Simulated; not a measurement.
## Single-point calculation, with input and output: Yb2Mo2O7 (part 1 of 2)

System: Yb2Mo2O7 (Fd-3m, 22 atoms in the cell).
Method: DFT PBE+U, scalar-relativistic, plane waves, PAW, Ueff = 6 eV on Yb f; Ueff = 4.4 eV on Mo d, spin-polarised.

Figures and captions count atoms from 1; the log counts them from 0 in places.

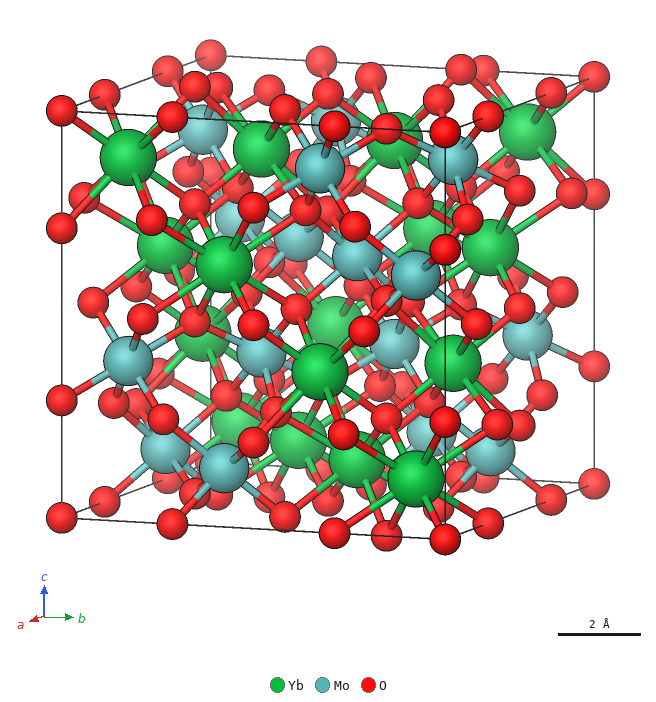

The structure (ball-and-stick view of the cell 4 times as large as that of the calculation, set on its symmetry axes, seen slightly off an axis; bonded neighbours outside the cell are drawn too).

**The input**
```yaml
crystal:
  lattice:
    - [0.0, 5.073, 5.073]
    - [5.073, 0.0, 5.073]
    - [5.073, 5.073, 0.0]
  atoms:
    - { symbol: Yb, position: [0.125, 0.125, 0.125] }
    - { symbol: Yb, position: [0.625, 0.125, 0.125] }
    - { symbol: Yb, position: [0.125, 0.125, 0.625] }
    - { symbol: Yb, position: [0.125, 0.625, 0.125] }
    - { symbol: Mo, position: [0.625, 0.625, 0.625], spin: 1.0 }
    - { symbol: Mo, position: [0.125, 0.625, 0.625], spin: 1.0 }
    - { symbol: Mo, position: [0.625, 0.625, 0.125], spin: 1.0 }
    - { symbol: Mo, position: [0.625, 0.125, 0.625], spin: 1.0 }
    - { symbol: O, position: [0.0, 0.0, 0.0] }
    - { symbol: O, position: [0.25, 0.25, 0.25] }
    - { symbol: O, position: [0.28853322, 0.28853322, 0.71146678] }
    - { symbol: O, position: [0.53853322, 0.53853322, 0.96146678] }
    - { symbol: O, position: [0.71146678, 0.28853322, 0.71146678] }
    - { symbol: O, position: [0.71146678, 0.28853322, 0.28853322] }
    - { symbol: O, position: [0.28853322, 0.71146678, 0.71146678] }
    - { symbol: O, position: [0.28853322, 0.71146678, 0.28853322] }
    - { symbol: O, position: [0.71146678, 0.71146678, 0.28853322] }
    - { symbol: O, position: [0.96146678, 0.53853322, 0.53853322] }
    - { symbol: O, position: [0.53853322, 0.96146678, 0.96146678] }
    - { symbol: O, position: [0.96146678, 0.96146678, 0.53853322] }
    - { symbol: O, position: [0.96146678, 0.53853322, 0.96146678] }
    - { symbol: O, position: [0.53853322, 0.96146678, 0.53853322] }
basis:
  ecutwfc: 420
  ecutrho_ratio: 4
kpoints:
  mp_grid: { grid: [4, 4, 4] }
hamiltonian:
  xc: pbe
  hubbard:
    sites:
      - { species: Yb, l: f, u_eff: 6.0 }
      - { species: Mo, l: d, u_eff: 4.4 }
  pseudopotentials: { kind: paw, frozen_core: stored }
scf:
  occupations: { method: gaussian, width: 0.05 }
  lower_state_search: "off"
output:
  forces: true
  stress: true
  eigenvalues: true
  populations: true
  hubbard: { sites: [{ species: Yb, l: f }, { species: Mo, l: d }] }
magnetization:
  spin_polarized: true
checkpoint:
  read: start.run
  write: ck
  compress: false
  write_wavefunctions: false
  write_every: 100000
```

Launched with:
```bash
dft run input.yaml --threads 8 --pin off --max-ram 22528MiB --backend cpu --events-out ev --progress --plain --runs-dir out
```

**Output**
```
checkpoint.read: the saved state is not known to keep all of this run's symmetry; the run is made under 16 of its 48 symmetry operations, on 13 k-points of its mesh in the place of 8
Yb: projections on atomic orbitals take those of the free atom [Kr 4d10] 4f14 5s2 5p6 5d0 6s2, of charge +0.00 (hamiltonian.pseudopotentials.projection_atoms); the dataset's partial waves leave at most 1.5e-4 of an orbital's norm unspanned inside its sphere
Mo: projections on atomic orbitals take those of the free atom [Ar 3d10] 4s2 4p6 4d5 5s1, of charge +0.00 (hamiltonian.pseudopotentials.projection_atoms); the dataset's partial waves leave at most 6.0e-6 of an orbital's norm unspanned inside its sphere
O: projections on atomic orbitals take those of the free atom [He] 2s2 2p4, of charge +0.00 (hamiltonian.pseudopotentials.projection_atoms); the dataset's partial waves leave at most 1.9e-8 of an orbital's norm unspanned inside its sphere
Engine: dft, x86_64-unknown-linux-gnu
Pseudopotentials: kind: paw
Pseudopotential: Yb, paw, valence charge 24, recommended cutoff 420 eV (normal), Yb.paw
Pseudopotential: Mo, paw, valence charge 14, recommended cutoff 420 eV (normal), Mo.paw
Pseudopotential: O, paw, valence charge 6, recommended cutoff 420 eV (normal), O.paw
Functional definition: PBE
  parameter kappa = 0.804
  parameter beta = 0.06672455060314922
  exchange = pbe_x(kappa = kappa, mu = beta*pi^2/3)
  correlation = pbe_c(beta = beta)
Crystal: 22 atoms, lattice volume = 261.111 Å³
Basis set: ecut = 420 eV, 5029 PW (Γ), exchange–correlation on 96×96×96 points (8 copies of the dense FFT grid, shifted against one another)
Bands: 144, of which v1, the nominal top of the filled ones, is band 118 counted from 1 (117 counted from 0)
Symmetry: 16 space group operations
k-points: 13 of 64
Non-local potential: Yb, projectors of the file, l = 0: 3, l = 1: 2, l = 2: 2, l = 3: 3
Non-local potential: Mo, projectors of the file, l = 0: 3, l = 1: 2, l = 2: 2, l = 3: 1
Non-local potential: O, projectors of the file, l = 0: 2, l = 1: 2, l = 2: 1
PAW form: soft (Blöchl's): semilocal exchange-correlation on the pseudo side does not see the compensation charge
PAW one-centre angular grid: Yb, 590 points (default); XC on 64 Gauss nodes
PAW one-centre angular grid: Mo, 590 points (default); XC on 64 Gauss nodes
PAW one-centre angular grid: O, 110 points (default); XC on 64 Gauss nodes
Initial density: read from a saved state, or passed on in memory by an earlier SCF of this step, an earlier step, the calling program or the single point that the run made first
Stability of the state it starts from, as read at its close in the collinear treatment: could not be told (lowest Ritz value 0.028 of the free energy's curvature over one without interaction, by its minimisation under the symmetry group of the SCF that read it); nothing settles its magnetic order
Starting moments: Σ|m| = 4 μB on 4 of 22 sites; this step starts from the density that it was given
Initial wavefunctions: pseudopotential atomic-orbital guess
Functional: x = pbe(κ = 0.804, μ = 0.2195149727645171), c = pbe(β = 0.06672455060314922)
iter 1 solved again at ethr=1.95e-5 eV; its pass at ethr=3.10e-3 eV (dr2=4.59e-2 eV) is discarded
SCF iter   1: F=—  HF=-82946.713792 eV  |F-HF|=—  |Δ(HF+E_count)|=         —  Δρ=3.42e-3 (↑1.44e-3 ↓3.42e-3)  dr2=4.35e-2  dr2_m=8.38e-3  M=11.007 μB ∫|m|=11.353 μB  β_m=0.30  ethr=1.95e-5  ⟨swp⟩=3.1  Hψ=24811  notcnv=0
preconditioner: auto → Kerker (q_TF=auto, 2.683 Å⁻¹)  [metal: Δε(μ)=0.003 eV  Ē_g=13.164 eV  σ=0.050 eV  W_gap=0.04  n_scr=64 (ndim 8)  ℏωp=32.2 eV  f_vac=0.047  D(μ)=22.05/eV (n_scr^D=258)]
spin=Collinear: Kerker preconditioning applied to the charge; magnetization (m = ρ↑ − ρ↓) channel mixes plain (no charge-response kernel on spin).
SCF iter   2: F=—  HF=-82946.717431 eV  |F-HF|=—  |Δ(HF+E_count)|=   3.64e-3  Δρ=4.01e-3 (↑1.63e-3 ↓4.01e-3)  dr2=5.47e-2  dr2_m=9.93e-3  M=11.409 μB ∫|m|=11.721 μB  β_m=0.17  ethr=1.84e-5  ⟨swp⟩=2.0  Hψ=5498  notcnv=0
SCF iter   3: F=—  HF=-82946.712689 eV  |F-HF|=—  |Δ(HF+E_count)|=   4.74e-3  Δρ=5.93e-4 (↑3.34e-4 ↓5.93e-4)  dr2=2.00e-3  dr2_m=3.64e-4  M=11.145 μB ∫|m|=11.477 μB  β_m=0.10  ethr=1.84e-5  ⟨swp⟩=2.0  Hψ=4665  notcnv=0
SCF iter   4: F=—  HF=-82946.712786 eV  |F-HF|=—  |Δ(HF+E_count)|=   9.77e-5  Δρ=8.43e-4 (↑3.96e-4 ↓8.43e-4)  dr2=3.98e-3  dr2_m=5.80e-4  M=11.116 μB ∫|m|=11.450 μB  β_m=0.17  ethr=8.49e-7  ⟨swp⟩=1.7  Hψ=4769  notcnv=0
SCF iter   5: F=—  HF=-82946.712705 eV  |F-HF|=—  |Δ(HF+E_count)|=   8.17e-5  Δρ=7.82e-4 (↑3.52e-4 ↓7.82e-4)  dr2=4.05e-3  dr2_m=4.38e-4  M=11.089 μB ∫|m|=11.425 μB  β_m=0.27  ethr=8.49e-7  ⟨swp⟩=2.3  Hψ=6147  notcnv=0
SCF iter   6: F=—  HF=-82946.712411 eV  |F-HF|=—  |Δ(HF+E_count)|=   2.93e-4  Δρ=5.23e-4 (↑2.33e-4 ↓5.23e-4)  dr2=1.79e-3  dr2_m=1.95e-4  M=11.101 μB ∫|m|=11.436 μB  β_m=0.24  ethr=8.49e-7  ⟨swp⟩=2.0  Hψ=5024  notcnv=0
SCF iter   7: F=—  HF=-82946.712347 eV  |F-HF|=—  |Δ(HF+E_count)|=   6.43e-5  Δρ=9.04e-5 (↑9.04e-5 ↓8.38e-5)  dr2=5.73e-5  dr2_m=1.42e-5  M=11.157 μB ∫|m|=11.488 μB  β_m=0.60  ethr=7.59e-7  ⟨swp⟩=2.0  Hψ=4584  notcnv=0
SCF iter   8: F=—  HF=-82946.711948 eV  |F-HF|=—  |Δ(HF+E_count)|=   3.99e-4  Δρ=1.82e-4 (↑9.18e-5 ↓1.82e-4)  dr2=1.33e-4  dr2_m=3.04e-5  M=11.150 μB ∫|m|=11.481 μB  β_m=0.60  ethr=2.43e-8  ⟨swp⟩=2.0  Hψ=6455  notcnv=0
SCF iter   9: F=—  HF=-82946.711950 eV  |F-HF|=—  |Δ(HF+E_count)|=   2.18e-6  Δρ=4.67e-5 (↑2.33e-5 ↓4.67e-5)  dr2=8.19e-6  dr2_m=1.77e-6  M=11.153 μB ∫|m|=11.484 μB  β_m=0.80  ethr=2.43e-8  ⟨swp⟩=2.0  Hψ=5526  notcnv=0
SCF iter  10: F=—  HF=-82946.711952 eV  |F-HF|=—  |Δ(HF+E_count)|=   2.33e-6  Δρ=2.44e-5 (↑1.44e-5 ↓2.44e-5)  dr2=2.61e-6  dr2_m=4.88e-7  M=11.155 μB ∫|m|=11.485 μB  β_m=0.90  ethr=3.47e-9  ⟨swp⟩=2.2  Hψ=6632  notcnv=0
SCF iter  11: F=—  HF=-82946.711953 eV  |F-HF|=—  |Δ(HF+E_count)|=   6.82e-7  Δρ=3.90e-5 (↑1.82e-5 ↓3.90e-5)  dr2=5.93e-6  dr2_m=9.32e-7  M=11.151 μB ∫|m|=11.482 μB  β_m=0.73  ethr=1.11e-9  ⟨swp⟩=2.0  Hψ=6134  notcnv=0
SCF iter  12: F=—  HF=-82946.711953 eV  |F-HF|=—  |Δ(HF+E_count)|=   8.81e-8  Δρ=1.16e-5 (↑7.10e-6 ↓1.16e-5)  dr2=6.48e-7  dr2_m=1.18e-7  M=11.153 μB ∫|m|=11.484 μB  β_m=0.86  ethr=1.11e-9  ⟨swp⟩=2.0  Hψ=6019  notcnv=0
SCF iter  13: F=—  HF=-82946.711953 eV  |F-HF|=—  |Δ(HF+E_count)|=   2.90e-7  Δρ=1.92e-5 (↑8.20e-6 ↓1.92e-5)  dr2=1.55e-6  dr2_m=2.51e-7  M=11.154 μB ∫|m|=11.485 μB  β_m=0.83  ethr=2.75e-10  ⟨swp⟩=2.2  Hψ=6337  notcnv=0  recentre
SCF iter  14: F=—  HF=-82946.711953 eV  |F-HF|=—  |Δ(HF+E_count)|=   2.62e-9  Δρ=6.83e-6 (↑4.76e-6 ↓6.83e-6)  dr2=2.83e-7  dr2_m=2.82e-8  M=11.153 μB ∫|m|=11.484 μB  β_m=0.69  ethr=2.75e-10  ⟨swp⟩=2.2  Hψ=5248  notcnv=0
SCF iter  15: F=—  HF=-82946.711953 eV  |F-HF|=—  |Δ(HF+E_count)|=   2.38e-8  Δρ=8.37e-6 (↑3.48e-6 ↓8.37e-6)  dr2=2.38e-7  dr2_m=4.86e-8  M=11.152 μB ∫|m|=11.483 μB  β_m=0.85  ethr=1.20e-10  ⟨swp⟩=2.1  Hψ=6091  notcnv=0
SCF iter  16: F=-82946.711953 eV  HF=-82946.711953 eV  |F-HF|=5.68e-10  |Δ(HF+E_count)|=   3.61e-9  Δρ=8.82e-7 (↑8.82e-7 ↓6.58e-7)  dr2=6.02e-9  dr2_m=2.55e-10  M=11.153 μB ∫|m|=11.484 μB  ethr=4.24e-11  ⟨swp⟩=7.9  Hψ=18338  notcnv=0
SCF 1 converged in 16 iterations: F = -82946.711953 eV  dr2 = 6.02e-9
  greatest PAW one-centre occupation: 0.999 electrons in one spin orbital (limit 2), on the Mo atom at site 6 (counted from 0), in its partial waves of l = 0
```

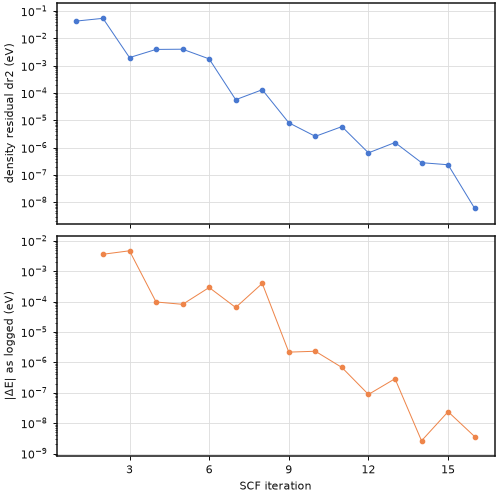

Convergence of the self-consistent field: density residual dr2 and size of the energy change against the SCF iteration. The residual falls unevenly and jumps up by a factor of two or more 3 times on the way down.

```
SCF converged after 16 iterations
Magnetization: 11.1529 μB (123.5765 up, 112.4235 down)
Absolute magnetization: 11.4972 μB (∫|ρ↑−ρ↓|, with the PAW one-centre terms)
Spin contamination: 0.0999 ħ² per cell (⟨S²⟩ above its minimum at these occupations)
Per-site moments (μB) at R_I (Å): [(0.8595792642343602, 0.9061277926384319), (0.8595792642343599, 0.9061277926384319), (0.8595792642343589, 0.9061277926384319), (0.8595792642343592, 0.9061277926384319), (1.0875329841484893, 0.823612553893963), (1.087532984148487, 0.823612553893963), (1.087532984148489, 0.823612553893963), (1.0875329841484895, 0.823612553893963), (0.02601780394523937, 0.9061277926384319), (0.02601780394523952, 0.9061277926384319), (0.008840254673743775, 0.823612553893963), (0.00884025467374387, 0.823612553893963), (0.02368369779450744, 0.823612553893963), (0.00884025467374384, 0.823612553893963), (0.008840254673743797, 0.823612553893963), (0.02368369779450732, 0.823612553893963), (0.008840254673744042, 0.823612553893963), (0.008840254673743863, 0.823612553893963), (0.00884025467374372, 0.823612553893963), (0.008840254673743815, 0.823612553893963), (0.023683697794507366, 0.823612553893963), (0.02368369779450732, 0.823612553893963)]
Free energy (F): -82946.711953 eV
Harris-Foulkes:  -82946.711953 eV  (|F-HF|=5.68e-10)
Internal energy: -82946.685630 eV  (E = F + TS)
E sigma→0 (E₀):  -82946.698792 eV
Entropy (-TS):   -0.026323 eV (-1.196 meV/atom)
Fermi energy:    14.071001 eV
--- Per-component energies (eV) ---
  E_band       = -278.396765
  E_kinetic    = 5713.656257
  E_local      = -30689.635905  (includes V_loc(G=0)·N_el)
  E_nonlocal   = 3265.782513
  E_hartree    = 12568.401864
  E_xc         = -2457.043073
  E_vxc        = -3095.822678  (∫ρ·V_xc dr)
  E_hubbard    = 16.050843  (on-site DFT+U / exact-exchange correction)
  E_vhub       = -161.482461  (the Hubbard potential's part of the band-sum identity)
  E_paw        = -44335.170784  (= ΣΔE_a)
  E_vpaw       = -447.735181  (= ΣTr[D̂ρ^β])
  E_aug_tail   = 0.035518  (compensation charges beyond the density's cutoff)
  E_ewald      = -27028.762863
  E_smearing   = -0.026323  (= −TS)
  E_closure    = 0.000000  (closes the sum)
  Σ components = -82946.711953   (vs F -82946.711953, Δ=0.00e0)
--- Forces (eV/Å), atoms counted from 1 ---
  atom   1  Yb     0.00000000    -0.00000000     0.00000000
  atom   2  Yb     0.00000000    -0.00000000    -0.00000000
  atom   3  Yb     0.00000000    -0.00000000    -0.00000000
  atom   4  Yb     0.00000000    -0.00000000     0.00000000
  atom   5  Mo     0.00000000    -0.00000000     0.00000000
  atom   6  Mo     0.00000000     0.00000000    -0.00000000
  atom   7  Mo     0.00000000     0.00000000    -0.00000000
  atom   8  Mo     0.00000000    -0.00000000     0.00000000
  atom   9  O      0.00000000     0.00000000    -0.00000000
  atom  10  O      0.00000000     0.00000000    -0.00000000
  atom  11  O      0.00000000    -0.00000000    -0.36199174
  atom  12  O     -0.00000000     0.00000000    -0.36199174
  atom  13  O      0.00000000     0.90962443    -0.00000000
  atom  14  O     -0.36199174     0.00000000     0.00000000
  atom  15  O      0.36199174    -0.00000000     0.00000000
  atom  16  O     -0.00000000    -0.90962443     0.00000000
  atom  17  O      0.00000000     0.00000000     0.36199174
  atom  18  O     -0.36199174    -0.00000000     0.00000000
  atom  19  O      0.36199174    -0.00000000     0.00000000
  atom  20  O      0.00000000     0.00000000     0.36199174
  atom  21  O      0.00000000     0.90962443     0.00000000
  atom  22  O      0.00000000    -0.90962443     0.00000000
  max |Σ_I F_I| component: 5.72e-17 eV/Å
--- Stress (GPa, compression-positive) ---
       10.627944       0.000000       0.000000
       -0.000000      11.988321       0.000000
        0.000000       0.000000      10.627944
  P = ⅓ Tr σ = 11.0814 GPa (110.814 kbar)
--- Band table (eV; the first three rows and the last of 26) ---
  k-point 0 ↑: bands = ["-48.6928", "-48.6807", "-48.6807", "-48.6805", "-38.9149", "-38.8929", "-38.8929", "-38.8912", "-23.0891", "-23.0388", "-23.0388", "-23.0140", "-22.9320", "-22.8692", "-22.8692", "-22.8241", "-22.7856", "-22.7045", "-22.6363", "-22.6363", "-11.6678", "-11.0060", "-11.0060", "-11.0011", "-10.9727", "-10.9566", "-10.7268", "-10.7238", "-10.7238", "-10.7154", "-10.7154", "-10.7152", "-5.6237", "-4.9663", "-4.9663", "-4.8163", "-4.6272", "-4.5030", "-4.4403", "-3.9254", "-3.8592", "-3.8516", "-3.8516", "-3.7046", "-3.5916", "-2.8667", "6.1374", "6.1374", "6.4282", "6.4430", "6.4759", "6.4759", "6.8396", "6.8402", "6.8402", "6.9062", "6.9981", "7.0251", "7.3647", "7.3647", "7.7750", "7.7760", "7.7760", "7.8721", "7.8721", "7.8727", "7.8929", "7.8964", "7.9378", "7.9393", "7.9393", "7.9977", "7.9977", "8.0009", "8.0047", "8.0316", "8.0323", "8.0323", "8.0505", "8.0559", "8.0753", "8.0773", "8.0773", "8.1270", "8.1835", "8.7914", "8.9790", "8.9790", "9.0707", "9.4487", "9.4997", "9.5265", "9.5265", "9.6411", "9.6828", "9.6949", "9.6949", "10.2568", "10.2568", "10.4957", "10.4957", "10.5342", "10.7210", "10.7210", "10.7698", "10.8251", "10.9206", "10.9262", "11.0167", "11.0167", "11.4998", "11.4998", "11.5049", "11.8314", "11.8543", "11.8688", "11.8688", "11.9445", "12.0859", "12.0859", "12.3565", "13.0527", "13.6283", "13.6283", "14.3133", "15.2490", "15.2490", "15.7534", "17.5463", "17.7015", "17.9821", "17.9821", "18.0000", "18.0731", "18.6112", "18.6112", "18.7560", "19.2234", "19.3537", "19.9733", "19.9921", "20.0990", "20.0990", "21.0057"]
```

Time and hardware: the PBE+U single point behind this (22 atoms in its input) took 21 s on 8 threads of Intel Xeon Platinum 8259CL (Skylake/Cascade Lake), with a peak memory of 2.4 GiB. The host was shared with other jobs. The program was a development build.
